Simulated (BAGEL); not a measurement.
# C5H6 (SMILES C#C/C=C/C) at HF/STO-3G (density fitting with cc-pvqz-jkfit)

What is the vertical singlet–triplet gap of C5H6 at HF/STO-3G (density fitting with cc-pvqz-jkfit)? 

The results are computed with BAGEL 1.2.2.

1 further run of the same task is left out (it didn't finish).

**1. The molecule**

C5H6: 11 atoms, total charge 0, spin state singlet. As SMILES, `C#C/C=C/C`. The coordinates come from a PBE0-D4/def2-TZVP relaxation.

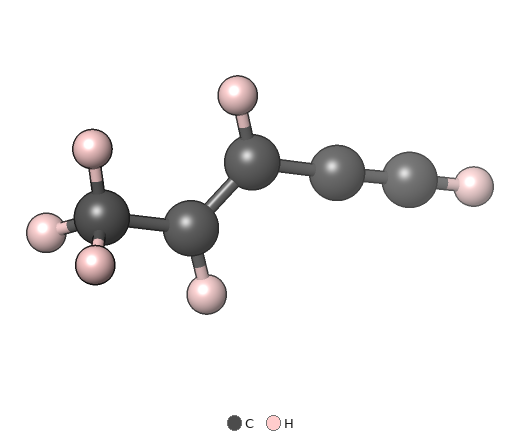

Viewed from a chosen angle; carbon dark grey, hydrogen pink.

**2. The energy at HF/STO-3G (density fitting with cc-pvqz-jkfit)**

Input file input.json:

```json
{ "bagel": [

{
  "title": "molecule",
  "basis": "sto-3g",
  "df_basis": "cc-pvqz-jkfit",
  "angstrom": true,
  "geometry": [
    { "atom": "C", "xyz": [   -1.430580,    1.967920,    1.820770 ] },
    { "atom": "C", "xyz": [   -0.880380,    1.050040,    1.269840 ] },
    { "atom": "C", "xyz": [   -0.237650,   -0.051550,    0.653260 ] },
    { "atom": "C", "xyz": [    0.244930,   -0.035310,   -0.591380 ] },
    { "atom": "C", "xyz": [    0.919890,   -1.185510,   -1.244790 ] },
    { "atom": "H", "xyz": [   -1.915870,    2.784250,    2.300450 ] },
    { "atom": "H", "xyz": [   -0.144620,   -0.954560,    1.253180 ] },
    { "atom": "H", "xyz": [    0.141670,    0.876790,   -1.173860 ] },
    { "atom": "H", "xyz": [    1.937350,   -0.919480,   -1.549220 ] },
    { "atom": "H", "xyz": [    0.391050,   -1.481870,   -2.156470 ] },
    { "atom": "H", "xyz": [    0.974220,   -2.050710,   -0.581790 ] }
  ]
},
{ "title": "hf", "charge": 0 },
{ "title": "print", "file": "orbitals.molden", "orbitals": true }

]}
```

The run is started by

```console
$ BAGEL_NUM_THREADS=1 BAGEL input.json > input.out
```

The program printed:

```text
* using 1 threads per process

  ===============================================================
  ===============================================================

  *** Geometry ***

  { "atom" : "C", "xyz" : [     -2.703404,      3.718830,      3.440757 ] },
  { "atom" : "C", "xyz" : [     -1.663677,      1.984288,      2.399650 ] },
  { "atom" : "C", "xyz" : [     -0.449093,     -0.097415,      1.234482 ] },
  { "atom" : "C", "xyz" : [      0.462851,     -0.066726,     -1.117546 ] },
  { "atom" : "C", "xyz" : [      1.738340,     -2.240289,     -2.352312 ] },
  { "atom" : "H", "xyz" : [     -3.620470,      5.261470,      4.347220 ] },
  { "atom" : "H", "xyz" : [     -0.273292,     -1.803857,      2.368167 ] },
  { "atom" : "H", "xyz" : [      0.267718,      1.656893,     -2.218274 ] },
  { "atom" : "H", "xyz" : [      3.661061,     -1.737565,     -2.927602 ] },
  { "atom" : "H", "xyz" : [      0.738977,     -2.800328,     -4.075138 ] },
  { "atom" : "H", "xyz" : [      1.841009,     -3.875280,     -1.099424 ] },

  Number of auxiliary basis functions:      836

  Since a DF basis is specified, we compute 2- and 3-index integrals:
    o Being stored without compression. Storage requirement is 0.006 GB

  Number of basis functions:       31
  Number of electrons      :       36

    * METHOD: MOLECULE                             0.69

  *** RHF ***

  === Nuclear Repulsion ===
   138.7444602591

      * DIIS with orbital gradients will be used.

  === RHF iteration (sto-3g) ===
      0       -190.34855621          0.00870071           0.04
      1       -190.38486618          0.00292532           0.04
      2       -190.38740032          0.00173890           0.04
      3       -190.38812136          0.00033035           0.04
      4       -190.38814721          0.00004623           0.04
      5       -190.38814800          0.00001793           0.04
      6       -190.38814812          0.00000433           0.04
      7       -190.38814813          0.00000046           0.04
      8       -190.38814813          0.00000021           0.04
      9       -190.38814813          0.00000012           0.04
     10       -190.38814813          0.00000005           0.04
     11       -190.38814813          0.00000002           0.04
     12       -190.38814813          0.00000001           0.04
    * SCF iteration converged.

    * Permanent dipole moment:
           (   -0.134067,     0.128490,     0.222487) a.u.

    * METHOD: HF                                   0.60

    * METHOD: PRINT                                0.00

  ===============================================================
```

Run time: 1.4 s. Hardware: 1 thread of Arm Neoverse V1, shared host; peak memory 0.083 GiB.

**3. The triplet at the same level**

Input file calc.json:

```json
{ "bagel" : [

{
  "title" : "molecule",
  "basis" : "sto-3g",
  "df_basis" : "cc-pvqz-jkfit",
  "angstrom" : "true",
  "geometry" : [
    { "atom" : "C", "xyz" : [   -1.430580,    1.967920,    1.820770 ] },
    { "atom" : "C", "xyz" : [   -0.880380,    1.050040,    1.269840 ] },
    { "atom" : "C", "xyz" : [   -0.237650,   -0.051550,    0.653260 ] },
    { "atom" : "C", "xyz" : [    0.244930,   -0.035310,   -0.591380 ] },
    { "atom" : "C", "xyz" : [    0.919890,   -1.185510,   -1.244790 ] },
    { "atom" : "H", "xyz" : [   -1.915870,    2.784250,    2.300450 ] },
    { "atom" : "H", "xyz" : [   -0.144620,   -0.954560,    1.253180 ] },
    { "atom" : "H", "xyz" : [    0.141670,    0.876790,   -1.173860 ] },
    { "atom" : "H", "xyz" : [    1.937350,   -0.919480,   -1.549220 ] },
    { "atom" : "H", "xyz" : [    0.391050,   -1.481870,   -2.156470 ] },
    { "atom" : "H", "xyz" : [    0.974220,   -2.050710,   -0.581790 ] }
  ]
},
{
  "title" : "uhf",
  "nopen" : 2
},
{
  "title" : "print",
  "file" : "orbitals.molden",
  "orbitals" : "true"
}

]}
```

The run is started by

```console
$ BAGEL_NUM_THREADS=1 BAGEL calc.json > calc.out
```

The program printed:

```text
* using 1 threads per process

  ===============================================================
  ===============================================================

  *** Geometry ***

  { "atom" : "C", "xyz" : [     -2.703404,      3.718830,      3.440757 ] },
  { "atom" : "C", "xyz" : [     -1.663677,      1.984288,      2.399650 ] },
  { "atom" : "C", "xyz" : [     -0.449093,     -0.097415,      1.234482 ] },
  { "atom" : "C", "xyz" : [      0.462851,     -0.066726,     -1.117546 ] },
  { "atom" : "C", "xyz" : [      1.738340,     -2.240289,     -2.352312 ] },
  { "atom" : "H", "xyz" : [     -3.620470,      5.261470,      4.347220 ] },
  { "atom" : "H", "xyz" : [     -0.273292,     -1.803857,      2.368167 ] },
  { "atom" : "H", "xyz" : [      0.267718,      1.656893,     -2.218274 ] },
  { "atom" : "H", "xyz" : [      3.661061,     -1.737565,     -2.927602 ] },
  { "atom" : "H", "xyz" : [      0.738977,     -2.800328,     -4.075138 ] },
  { "atom" : "H", "xyz" : [      1.841009,     -3.875280,     -1.099424 ] },

  Number of auxiliary basis functions:      836

  Since a DF basis is specified, we compute 2- and 3-index integrals:
    o Being stored without compression. Storage requirement is 0.006 GB

  Number of basis functions:       31
  Number of electrons      :       36

    * METHOD: MOLECULE                             0.68

  *** Open-shell HF ***

  === Nuclear Repulsion ===
   138.7444602591

      * DIIS with orbital gradients will be used.

  === UHF iteration (sto-3g) ===
      0       -190.19089996          0.01789433           0.08
      1       -190.24845408          0.00790869           0.08
      2       -190.26391968          0.00391368           0.08
      3       -190.27124199          0.00283962           0.08
      4       -190.27774427          0.00172340           0.08
      5       -190.28165965          0.00092096           0.08
      6       -190.28334127          0.00017614           0.08
      7       -190.28371662          0.00010405           0.08
      8       -190.28418780          0.00005767           0.08
      9       -190.28450660          0.00004755           0.08
     10       -190.28485283          0.00003798           0.08
     11       -190.28513111          0.00003140           0.08
     12       -190.28534019          0.00001457           0.08
     13       -190.28532232          0.00000539           0.08
     14       -190.28534052          0.00000381           0.08
     15       -190.28534075          0.00000225           0.08
     16       -190.28534552          0.00000070           0.08
     17       -190.28534559          0.00000022           0.08
     18       -190.28534559          0.00000012           0.08
     19       -190.28534559          0.00000005           0.08
     20       -190.28534559          0.00000003           0.08
     21       -190.28534559          0.00000001           0.08
     22       -190.28534559          0.00000001           0.08
    * SCF iteration converged.

    * S^2 (UHF) is 2.3165

    * Permanent dipole moment:
           (   -0.040333,     0.050993,     0.055515) a.u.

    * METHOD: UHF                                  1.87

    * METHOD: PRINT                                0.00

  ===============================================================
```

It took 2.7 s on 1 thread of Arm Neoverse V1, shared host; peak memory 0.083 GiB.

**4. Results**

Level: HF/STO-3G (density fitting with cc-pvqz-jkfit).

```
                                        quantity          value
                           singlet: total energy  -190.38815 Eh
                          singlet: dipole moment         0.74 D
                            singlet: HOMO energy       -7.29 eV
                            singlet: LUMO energy        7.00 eV
                          singlet: HOMO–LUMO gap       14.29 eV
                           triplet: total energy  -190.28535 Eh
                          triplet: dipole moment         0.22 D
                                   triplet: ⟨S²⟩          2.317
vertical energy of the triplet above the singlet       2.797 eV
```

What this shows: At this shape the triplet lies 2.80 eV (270 kJ/mol) above the singlet. In a minimal basis such a difference can be off by several eV, whatever the method. ⟨S²⟩ (triplet) is 2.32 where a pure triplet has 2.00: the reference is spin-contaminated.
